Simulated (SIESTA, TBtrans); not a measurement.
# Transport through 1 layer of LiF(001) between Al(100) leads, first of a series, part 4 of 4

Aim: the trend of the conductance over a series that starts from 1 layer of LiF(001) between Al(100) leads. The current runs along the third cell vector; the first and last atoms are layers of the leads.

SIESTA 5.4.2 and TBtrans 5.4.2; PBE, numerical atomic orbitals (DZP), PseudoDojo norm-conserving files converted to PSML; Green functions with half-infinite leads (the session's first sound run).

So far, conductance (G₀): step 4 (T(E) at 0 V, 15 atoms, case layers 1) 0.0647; step 6 (16 atoms, case layers 2) 0.00362; step 8 (19 atoms, case layers 3) 7.0e-4; step 10 (20 atoms, case layers 4) 5.5e-6; step 12 (23 atoms, case layers 5) 2.8e-6.

## Step 13: The junction at zero bias, 24 atoms, case layers 6

This step: PBE, numerical atomic orbitals (DZP), PseudoDojo norm-conserving files converted to PSML; periodic run of the junction (SIESTA 5.4.2).

System of this step: 6 layers of LiF(001) between Al(100) leads. The cell holds 24 atoms: 12 Al, 6 F and 6 Li. Its edges and angles: a = 2.857 Å, b = 2.857 Å, c = 37.570 Å, α = 90.0°, β = 90.0°, γ = 90.0°. Regions: left electrode layer, 4 atoms (4 Al); scattering region, 16 atoms (4 Al, 6 F and 6 Li); right electrode layer, 4 atoms (4 Al). The structure's axis is c.

Changed here: layers 6.

Contents of DEV.fdf:

```
SystemLabel DEV
NumberOfAtoms 24
NumberOfSpecies 3
%block ChemicalSpeciesLabel
  1 13 Al
  2 9 F
  3 3 Li
%endblock ChemicalSpeciesLabel
LatticeConstant 1.0 Ang
%block LatticeVectors
  2.856711 0.000000 0.000000
  0.000000 2.856711 0.000000
  0.000000 0.000000 37.570000
%endblock LatticeVectors
AtomicCoordinatesFormat Ang
%block AtomicCoordinatesAndAtomicSpecies
  0.000000 0.000000 1.010000 1
  1.428356 1.428356 3.030000 1
  0.000000 0.000000 5.050000 1
  1.428356 1.428356 7.070000 1
  0.000000 0.000000 9.090000 1
  1.428356 1.428356 11.110000 1
  1.428356 1.428356 13.710000 2
  0.000000 0.000000 13.710000 3
  0.000000 0.000000 15.740000 2
  1.428356 1.428356 15.740000 3
  1.428356 1.428356 17.770000 2
  0.000000 0.000000 17.770000 3
  0.000000 0.000000 19.800000 2
  1.428356 1.428356 19.800000 3
  1.428356 1.428356 21.830000 2
  0.000000 0.000000 21.830000 3
  0.000000 0.000000 23.860000 2
  1.428356 1.428356 23.860000 3
  0.000000 0.000000 26.460000 1
  1.428356 1.428356 28.480000 1
  0.000000 0.000000 30.500000 1
  1.428356 1.428356 32.520000 1
  0.000000 0.000000 34.540000 1
  1.428356 1.428356 36.560000 1
%endblock AtomicCoordinatesAndAtomicSpecies
XC.Functional GGA
XC.Authors PBE
PAO.BasisSize DZP
PAO.EnergyShift 0.01 Ry
PAO.SplitNorm 0.15
Mesh.Cutoff 300 Ry
ElectronicTemperature 300 K
Spin non-polarized
MaxSCFIterations 200
SCF.MustConverge true
SCF.DM.Tolerance 0.0001
SCF.H.Tolerance 0.001 eV
SCF.Mixer.Method Pulay
SCF.Mixer.Weight 0.05
SCF.Mixer.History 10
WriteMullikenPop 1
PAO.Polarization.NonPerturbative true
%block kgrid.MonkhorstPack
  10 0 0 0.0
  0 10 0 0.0
  0 0 2 0.0
%endblock kgrid.MonkhorstPack
%block TS.Elecs
  Left
  Right
%endblock TS.Elecs
%block TS.Elec.Left
  HS ELEC.TSHS
  DM-init bulk
  chemical-potential Left
  semi-inf-direction -A3
  electrode-position 1
  bulk true
  Eta 0.0001 eV
  Out-of-core true
  tbt.Out-of-core false
%endblock TS.Elec.Left
%block TS.Elec.Right
  HS ELEC.TSHS
  DM-init bulk
  chemical-potential Right
  semi-inf-direction +A3
  electrode-position end -1
  bulk true
  Eta 0.0001 eV
  Out-of-core true
  tbt.Out-of-core false
%endblock TS.Elec.Right
%block TS.ChemPots
  Left
  Right
%endblock TS.ChemPots
%block TS.ChemPot.Left
  mu V/2
  contour.eq
    begin
      C-Left
      T-Left
    end
%endblock TS.ChemPot.Left
%block TS.Contour.C-Left
  part circle
  from -70.0 eV + V/2 to -10 kT + V/2
  points 40
  method g-legendre
%endblock TS.Contour.C-Left
%block TS.Contour.T-Left
  part tail
  from prev to inf
  points 10
  method g-fermi
%endblock TS.Contour.T-Left
%block TS.ChemPot.Right
  mu -V/2
  contour.eq
    begin
      C-Right
      T-Right
    end
%endblock TS.ChemPot.Right
%block TS.Contour.C-Right
  part circle
  from -70.0 eV - V/2 to -10 kT - V/2
  points 40
  method g-legendre
%endblock TS.Contour.C-Right
%block TS.Contour.T-Right
  part tail
  from prev to inf
  points 10
  method g-fermi
%endblock TS.Contour.T-Right
TS.Elecs.Neglect.Principal true
TS.Contours.Eq.Pole 2.5 eV
%block TS.Contours.nEq
  neq
%endblock TS.Contours.nEq
%block TS.Contour.nEq.neq
  part line
  from -|V|/2 - 5 kT to |V|/2 + 5 kT
  delta 0.02 eV
  method mid-rule
%endblock TS.Contour.nEq.neq
Diag.ParallelOverK true
SaveElectrostaticPotential true
DM.UseSaveDM true
SolutionMethod diagon
TS.HS.Save true
```

Started as:

```sh
> OMP_NUM_THREADS=1 mpirun -n 4 siesta DEV.fdf > s5.scf0.out
```

The program printed:

```text
[...]
initatomlists: Number of atoms, orbitals, and projectors:     24   270   342
siesta: k-grid: Number of k-points = 116
Attempting to read DM from file... Failed...
InitMesh: MESH = 30 x 30 x 400 = 360000
[...]
iscf     Eharris(eV)        E_KS(eV)     FreeEng(eV)     dDmax    Ef(eV) dHmax(eV)
[...]
scf:   21    -5973.739804    -5973.739804    -5973.752474  0.000054 -5.475808  0.003390
   scf:   22    -5973.739804    -5973.739804    -5973.752474  0.000030 -5.475743  0.002804
   scf:   23    -5973.739804    -5973.739804    -5973.752474  0.000048 -5.475758  0.001207
   scf:   24    -5973.739804    -5973.739804    -5973.752474  0.000026 -5.475700  0.000936
[...]
SCF Convergence by DM+H criterion
max |DM_out - DM_in|         :     0.0000262913
max |H_out - H_in|      (eV) :     0.0009358277
SCF cycle converged after 24 iterations
siesta:         Total =   -5973.739804
siesta:         Fermi =      -5.475700
Job completed
```

The job ended after 1.9 min (4 MPI ranks of Arm Neoverse V2, shared host; peak memory 1.3 GiB).

The potential energy less E_F, planar mean oscillates, so the rows of the table below give means over windows of 2.07 Å about each position, cut where the curve ends. Its first 14 maxima inside the range that stand out by 2 % of the span (Å: eV): 2.0: -2.26, 4.0: -2.23, 6.0: -2.27, 8.2: -2.45, 10.1: -2.31, 12.7: 1.43, 14.7: 0.932, 16.8: 0.898, 18.8: 0.930, 20.9: 0.917, 22.8: 0.932, 25.0: 1.48, 27.4: -2.31, 29.5: -2.31. Its first 14 minima: 1.0: -12.7, 3.0: -12.7, 5.0: -12.5, 7.0: -12.7, 9.1: -12.7, 11.2: -12.3, 13.6: -12.2, 15.8: -12.8, 17.8: -12.9, 19.8: -12.9, 21.8: -12.8, 23.9: -12.9, 26.5: -12.4, 28.5: -12.7.

Electrostatic, planar mean. Potential energy less E_F, planar mean against z; means over each step:

| z (Å) | potential energy less E_F, planar mean (eV) |
| --- | --- |
| 1.03 | -7.01 |
| 3.10 | -7.00 |
| 5.17 | -7.01 |
| 7.24 | -7.05 |
| 9.31 | -7.08 |
| 11.38 | -6.14 |
| 13.45 | -3.84 |
| 15.52 | -4.02 |
| 17.59 | -4.01 |
| 19.66 | -4.01 |
| 21.73 | -4.01 |
| 23.80 | -3.94 |
| 25.87 | -5.15 |
| 27.94 | -7.13 |
| 30.01 | -7.18 |
| 32.08 | -7.06 |
| 34.15 | -7.08 |
| 36.22 | -7.04 |

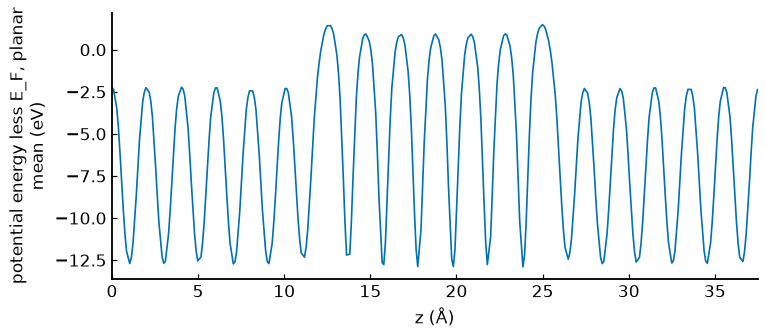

Potential energy less E_F, planar mean against z.

Counted from each run's Fermi level, the end layer's on-site energies lie 0.0083 eV from those of the bulk electrode, a small step on average.

## Step 14: T(E) at 0 V, 24 atoms, case layers 6

This step: PBE, numerical atomic orbitals (DZP), PseudoDojo norm-conserving files converted to PSML; Hamiltonian of the periodic cell between leads' self-energies (TBtrans 5.4.2).

Contents of TBT.fdf:

```
TS.Voltage 0 eV
TBT.HS DEV.TSHS
%block TBT.k
  18 0 0 0.0
  0 18 0 0.0
  0 0 1 0.0
%endblock TBT.k
%block TBT.Contour.line
  from -1.02 eV to 1.02 eV
  delta 0.04 eV
  method mid-rule
%endblock TBT.Contour.line
TBT.T.Bulk true
TBT.DOS.Gf true
TBT.T.Eig 0
TBT.Elecs.Eta 0.0001 eV
%include DEV.fdf
```

Started as:

```sh
> OMP_NUM_THREADS=1 mpirun -n 4 tbtrans TBT.fdf > s5.tbt0.out
```

The program printed:

```text
[set-up: chosen lines alone; mixer, timer, moment and ruler lines and repeats of a warning are left out throughout]
                           *  WELCOME TO TBtrans  *
reinit: Reading from file TBT.fdf
reinit: System Label: DEV
tbt: Number of transport k-points = 164
tbt: Electronic temperature (reference)             =  300.0000 K
tbt: No applied bias
tbt:           >> Electrodes <<
tbt: >> Left
tbt:   Chemical shift                               =    0.000000 eV
tbt:   Electronic temperature                       =  300.000000 K
[...]
tbt:   Chemical shift                               =    0.000000 eV
tbt:   Electronic temperature                       =  300.000000 K
tbt:   Electrode self-energy imaginary Eta          =  0.1000E-03 eV
ts:              >> TBtrans contour <<
 Left principal cell is perfect!
 Right principal cell is perfect!
Region (16): [A]-device
  [ 5 -- 20 ]
  [ 1 -- 4 ]
  [ 21 -- 24 ]
  [ 16 -- 20 ]
Region (3): [TRI] device region
tbt: [memory] sum of electrode and sparse: 12.690 MB
tbt: Estimated file size of DEV.TBT.nc: 8.720 MB
[...]
Currents (ensure entire Fermi function window):
Left -> Right, V [V] / I [A]:  0.00000     V /  0.00000     A
Left -> Right, V [V] / P [W]:  0.00000     V /  0.00000     W
```

Run time: 45 s. Hardware: 4 MPI ranks; peak memory 0.27 GiB.

One spin. The transmission by energy, zero at the Fermi level:

| energy (eV) | transmission |
| --- | --- |
| -1.000 | 3.7e-8 |
| -0.880 | 5.7e-8 |
| -0.760 | 1.3e-6 |
| -0.640 | 6.4e-8 |
| -0.520 | 6.4e-8 |
| -0.400 | 8.6e-8 |
| -0.280 | 1.1e-7 |
| -0.160 | 6.1e-6 |
| -0.040 | 1.9e-7 |
| 0.000 | 7.6e-6 |
| 0.040 | 2.1e-7 |
| 0.160 | 2.4e-7 |
| 0.280 | 3.1e-7 |
| 0.400 | 3.4e-7 |
| 0.520 | 5.2e-7 |
| 0.560 | 2.1e-6 |
| 0.640 | 5.9e-7 |
| 0.760 | 5.7e-7 |
| 0.880 | 6.7e-7 |
| 1.000 | 8.3e-7 |

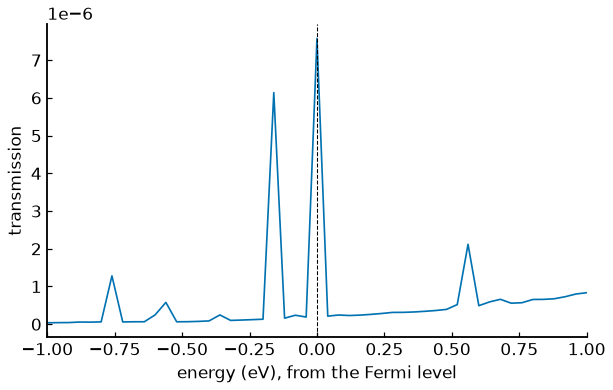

Transmission, plotted against energy.

The conductance is 1.6e-6 G0, 2.4e-5 times that of the case layers 1. That is a thermal mean; T at the Fermi level itself gives 7.6e-6 G0, and T(E) is not smooth near it. One point of the energy grid, at -0.00 eV, carries about 95 % of the thermally weighted sum, so the grid doesn't resolve T(E) there and the value is uncertain. Per area that is a resistance of 672 Ω µm².

## Step 15: Self-consistent junction, 0 V, 27 atoms, case layers 7

This step: PBE, numerical atomic orbitals (DZP), PseudoDojo norm-conserving files converted to PSML; periodic run of the junction (SIESTA 5.4.2).

System of this step: 7 layers of LiF(001) between Al(100) leads. The cell holds 27 atoms: 13 Al, 7 F and 7 Li. Its edges and angles: a = 2.857 Å, b = 2.857 Å, c = 41.620 Å, α = 90.0°, β = 90.0°, γ = 90.0°. Regions: left electrode layer, 4 atoms (4 Al); scattering region, 19 atoms (5 Al, 7 F and 7 Li); right electrode layer, 4 atoms (4 Al). The structure's axis is c.

Changed here: layers 7.

DEV.fdf, as its differences from that of step 13:

```diff
@@ -1,3 +1,3 @@
 SystemLabel DEV
-NumberOfAtoms 24
+NumberOfAtoms 27
 NumberOfSpecies 3
@@ -12,3 +12,3 @@
   0.000000 2.856711 0.000000
-  0.000000 0.000000 37.570000
+  0.000000 0.000000 41.620000
 %endblock LatticeVectors
@@ -34,8 +34,11 @@
   1.428356 1.428356 23.860000 3
-  0.000000 0.000000 26.460000 1
-  1.428356 1.428356 28.480000 1
-  0.000000 0.000000 30.500000 1
-  1.428356 1.428356 32.520000 1
-  0.000000 0.000000 34.540000 1
-  1.428356 1.428356 36.560000 1
+  1.428356 1.428356 25.890000 2
+  0.000000 0.000000 25.890000 3
+  1.428356 1.428356 28.490000 1
+  0.000000 0.000000 30.510000 1
+  1.428356 1.428356 32.530000 1
+  0.000000 0.000000 34.550000 1
+  1.428356 1.428356 36.570000 1
+  0.000000 0.000000 38.590000 1
+  1.428356 1.428356 40.610000 1
 %endblock AtomicCoordinatesAndAtomicSpecies
```

Started as:

```sh
> OMP_NUM_THREADS=1 mpirun -n 4 siesta DEV.fdf > s6.scf0.out
```

The program printed:

```text
[...]
initatomlists: Number of atoms, orbitals, and projectors:     27   302   381
siesta: k-grid: Number of k-points = 116
Attempting to read DM from file... Failed...
InitMesh: MESH = 30 x 30 x 450 = 405000
[...]
iscf     Eharris(eV)        E_KS(eV)     FreeEng(eV)     dDmax    Ef(eV) dHmax(eV)
[...]
scf:   21    -6906.705678    -6906.705677    -6906.719119  0.000027 -5.564207  0.002780
   scf:   22    -6906.705678    -6906.705678    -6906.719120  0.000013 -5.564189  0.002473
   scf:   23    -6906.705679    -6906.705678    -6906.719120  0.000037 -5.564146  0.001543
   scf:   24    -6906.705677    -6906.705678    -6906.719120  0.000042 -5.564066  0.000830
[...]
SCF Convergence by DM+H criterion
max |DM_out - DM_in|         :     0.0000419524
max |H_out - H_in|      (eV) :     0.0008304180
SCF cycle converged after 24 iterations
siesta:         Total =   -6906.705678
siesta:         Fermi =      -5.564066
Job completed
```

Run time: 2.2 min. Hardware: 4 MPI ranks; peak memory 1.4 GiB.

The potential energy less E_F, planar mean oscillates, so the rows of the table below give means over windows of 2.08 Å about each position, cut where the curve ends. Its first 14 maxima inside the range that stand out by 2 % of the span (Å: eV): 1.9: -2.27, 4.1: -2.22, 6.0: -2.24, 8.0: -2.29, 10.2: -2.30, 12.7: 1.46, 14.7: 0.948, 16.8: 0.889, 18.8: 0.947, 20.8: 0.947, 22.9: 0.867, 24.9: 0.952, 27.1: 1.44, 29.4: -2.33. Its first 14 minima: 1.0: -12.7, 3.1: -12.7, 5.0: -12.6, 7.1: -12.6, 9.1: -12.7, 11.1: -12.4, 13.8: -12.5, 15.7: -12.9, 17.8: -12.9, 19.9: -12.3, 21.8: -12.9, 23.9: -12.9, 25.8: -12.3, 28.5: -12.4.

Electrostatic, planar mean. Table of potential energy less E_F, planar mean by z; means over each step:

| z (Å) | potential energy less E_F, planar mean (eV) |
| --- | --- |
| 1.04 | -6.96 |
| 3.12 | -6.95 |
| 5.20 | -6.96 |
| 7.28 | -7.00 |
| 9.36 | -7.04 |
| 11.44 | -5.93 |
| 13.52 | -3.83 |
| 15.60 | -3.97 |
| 17.68 | -3.97 |
| 19.76 | -3.97 |
| 21.84 | -3.97 |
| 23.92 | -3.96 |
| 26.00 | -3.86 |
| 28.08 | -5.73 |
| 30.16 | -7.03 |
| 32.24 | -7.05 |
| 34.32 | -6.96 |
| 36.40 | -6.97 |
| 38.48 | -6.96 |
| 40.56 | -7.14 |

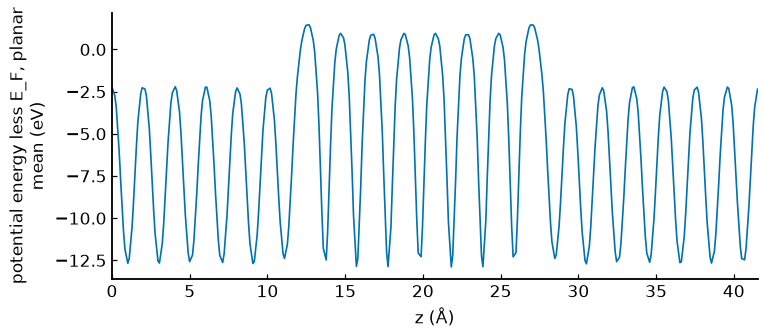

Potential energy less E_F, planar mean against z.

Counted from each run's Fermi level, the end layer's on-site energies lie 0.023 eV from those of the bulk electrode, a small step on average.

## Step 16: Transmission at zero bias, 27 atoms, case layers 7

This step: PBE, numerical atomic orbitals (DZP), PseudoDojo norm-conserving files converted to PSML; Hamiltonian of the periodic cell between leads' self-energies (TBtrans 5.4.2).

TBT.fdf is that of step 14.

Started as:

```sh
> OMP_NUM_THREADS=1 mpirun -n 4 tbtrans TBT.fdf > s6.tbt0.out
```

The program printed:

```text
[set-up: chosen lines alone; mixer, timer, moment and ruler lines and repeats of a warning are left out throughout]
                           *  WELCOME TO TBtrans  *
reinit: Reading from file TBT.fdf
reinit: System Label: DEV
tbt: Number of transport k-points = 164
tbt: Electronic temperature (reference)             =  300.0000 K
tbt: No applied bias
tbt:           >> Electrodes <<
tbt: >> Left
tbt:   Chemical shift                               =    0.000000 eV
tbt:   Electronic temperature                       =  300.000000 K
[...]
tbt:   Chemical shift                               =    0.000000 eV
tbt:   Electronic temperature                       =  300.000000 K
tbt:   Electrode self-energy imaginary Eta          =  0.1000E-03 eV
ts:              >> TBtrans contour <<
 Left principal cell is perfect!
 Right principal cell is perfect!
Region (19): [A]-device
  [ 5 -- 23 ]
  [ 1 -- 4 ]
  [ 24 -- 27 ]
  [ 20 -- 23 ]
Region (4): [TRI] device region
tbt: [memory] sum of electrode and sparse: 13.806 MB
tbt: Estimated file size of DEV.TBT.nc: 9.742 MB
[...]
Currents (ensure entire Fermi function window):
Left -> Right, V [V] / I [A]:  0.00000     V /  0.00000     A
Left -> Right, V [V] / P [W]:  0.00000     V /  0.00000     W
```

Wall time 48 s (4 MPI ranks); peak memory 0.28 GiB.

One spin. Table of transmission by energy, zero at the Fermi level:

| energy (eV) | transmission |
| --- | --- |
| -1.000 | 7.0e-8 |
| -0.920 | 5.7e-9 |
| -0.800 | 9.4e-5 |
| -0.720 | 8.9e-9 |
| -0.600 | 1.7e-8 |
| -0.520 | 2.1e-8 |
| -0.400 | 2.3e-8 |
| -0.320 | 2.6e-8 |
| -0.200 | 1.9e-8 |
| -0.120 | 2.9e-8 |
| 0.000 | 2.7e-8 |
| 0.120 | 2.9e-8 |
| 0.200 | 3.7e-8 |
| 0.320 | 4.5e-6 |
| 0.400 | 3.3e-8 |
| 0.480 | 3.4e-8 |
| 0.600 | 6.2e-8 |
| 0.720 | 4.8e-8 |
| 0.800 | 5.5e-8 |
| 0.880 | 1.1e-7 |
| 1.000 | 1.7e-7 |

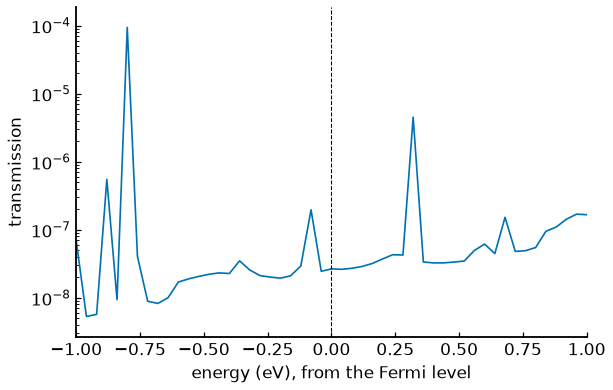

Transmission against energy.

The conductance is 3.4e-8 G0, 5.3e-7 times that of the case layers 1. That is a thermal mean; T at the Fermi level itself gives 2.7e-8 G0, and T(E) is not smooth near it. Per area that is a resistance of 30656 Ω µm².

## Step 17: Comparing the runs

The runs compared:

| case | conductance (G₀) |
| --- | --- |
| layers 1 | 0.06466 |
| layers 2 | 0.003616 |
| layers 3 | 6.99e-4 |
| layers 4 | 5.54e-6 |
| layers 5 | 2.76e-6 |
| layers 6 | 1.57e-6 |
| layers 7 | 3.44e-8 |

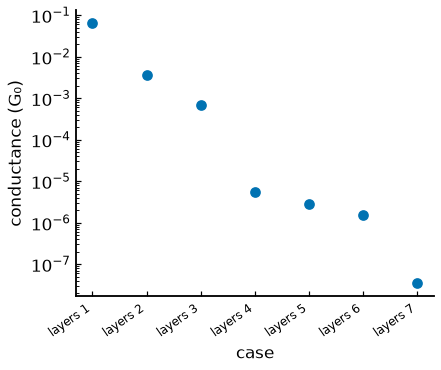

The series as plots.

The runs together. Transmission against energy, zero at the Fermi level:

| energy (eV) | layers 1 | layers 2 | layers 3 | layers 5 | layers 6 | layers 7 |
| --- | --- | --- | --- | --- | --- | --- |
| -1.000 | 0.0442 | 0.00109 | 7.4e-5 | 1.2e-6 | 3.7e-8 | 7.0e-8 |
| -0.800 | 0.0455 | 0.00695 | 5.9e-4 | 9.2e-4 | 6.1e-8 | 9.4e-5 |
| -0.720 | 0.0753 | 0.00123 | 7.1e-5 | 3.3e-7 | 6.0e-8 | 8.9e-9 |
| -0.600 | 0.0531 | 0.00348 | 0.00143 | 1.4e-6 | 2.5e-7 | 1.7e-8 |
| -0.400 | 0.0448 | 0.00119 | 5.4e-5 | 3.3e-7 | 8.6e-8 | 2.3e-8 |
| -0.200 | 0.0702 | 0.00130 | 6.4e-5 | 3.6e-7 | 1.3e-7 | 1.9e-8 |
| -0.080 | 0.0744 | 0.0237 | 0.0204 | 5.8e-5 | 2.4e-7 | 2.0e-7 |
| -0.040 | 0.0845 | 0.00137 | 5.6e-5 | 5.1e-7 | 1.9e-7 | 2.5e-8 |
| 0.000 | 0.0627 | 0.00214 | 9.7e-5 | 4.5e-7 | 7.6e-6 | 2.7e-8 |
| 0.200 | 0.0630 | 0.00151 | 6.5e-5 | 6.4e-7 | 2.6e-7 | 3.7e-8 |
| 0.240 | 0.0832 | 0.00156 | 7.2e-5 | 7.2e-7 | 2.8e-7 | 4.3e-8 |
| 0.320 | 0.0584 | 0.0166 | 0.0238 | 4.1e-4 | 3.1e-7 | 4.5e-6 |
| 0.400 | 0.0578 | 0.00138 | 5.0e-5 | 9.4e-7 | 3.4e-7 | 3.3e-8 |
| 0.560 | 0.0812 | 0.0242 | 5.7e-4 | 1.3e-6 | 2.1e-6 | 5.0e-8 |
| 0.600 | 0.110 | 0.00410 | 8.8e-4 | 3.3e-6 | 4.9e-7 | 6.2e-8 |
| 0.640 | 0.0921 | 0.0240 | 4.3e-4 | 3.9e-6 | 5.9e-7 | 4.5e-8 |
| 0.800 | 0.0611 | 0.00505 | 3.2e-4 | 2.3e-6 | 6.5e-7 | 5.5e-8 |
| 0.880 | 0.0776 | 0.00164 | 5.5e-5 | 2.1e-6 | 6.7e-7 | 1.1e-7 |
| 1.000 | 0.0760 | 0.00170 | 6.4e-5 | 2.5e-6 | 8.3e-7 | 1.7e-7 |

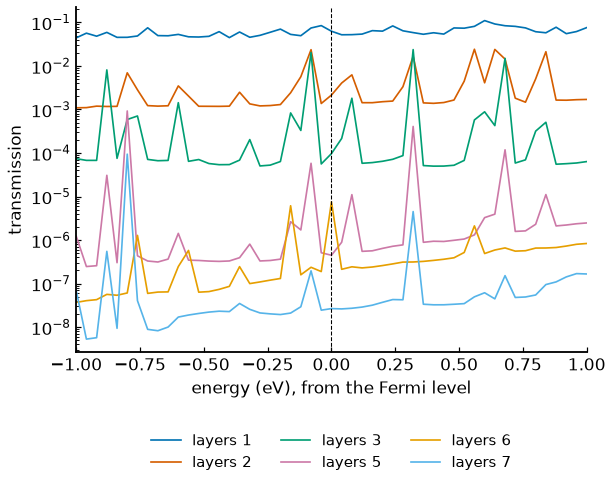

Transmission against energy.

## Step 18: Trend over the series

This step: conductance over a series of junctions (SIESTA post-processed).

The members are gathered to read the trend.

Table of conductance by layers:

| layers | conductance (G0 = 2e²/h, a cell) |
| --- | --- |
| 1.00 | 0.0647 |
| 2.00 | 0.00362 |
| 3.00 | 7.0e-4 |
| 4.00 | 5.5e-6 |
| 5.00 | 2.8e-6 |
| 6.00 | 1.6e-6 |
| 7.00 | 3.4e-8 |

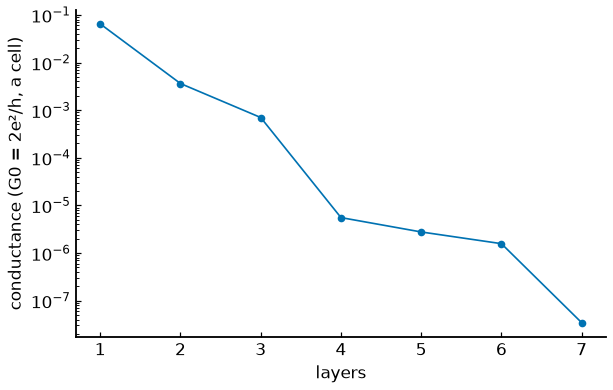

Conductance against layers.

## Step 19: Summary of results

```json
{"conductance, layers 1": "0.0647 G₀", "conductance, layers 7": "3.4e-8 G₀"}
```

What this shows: The conductance goes from 0.0647 to 3.4e-8 G0 as the number of layers goes from 1 to 7, falling at every step. Narrow spikes of T(E) on this mesh rule some members, so no decay constant is fitted. In the case layers 1 the junction passes 3.8 % of what the lead's channels allow. The geometry stands as built, unrelaxed. In the case layers 3 T(E) doesn't run one way near the Fermi level; it lies from 5.6e-5 to 0.020 within 0.08 eV. The transverse mesh and the energy step were not refined, so the conductance is not shown to be converged. The barrier is strained to the lead's lattice, with one termination and registry; semilocal functionals give it too small a gap. Of the session's 25 records, 9 are not shown: repeated electrode runs and relaxations, cycles of the same form as earlier ones, some side tests of settings, or summaries that rest on unsound runs.

[Logs are printed without paths, hosts, clocks, repeated set-up lines and the standing remarks that a program may print on its own settings, such as how far it seeks lower states.]

[Hosts, paths, dates, database ids (printed as entryN), source tags and the programs' standing remarks are cut or masked in the printed files.]

[The hand estimate by Mott's formula is printed only where it lies within 25 % of the full integral.]
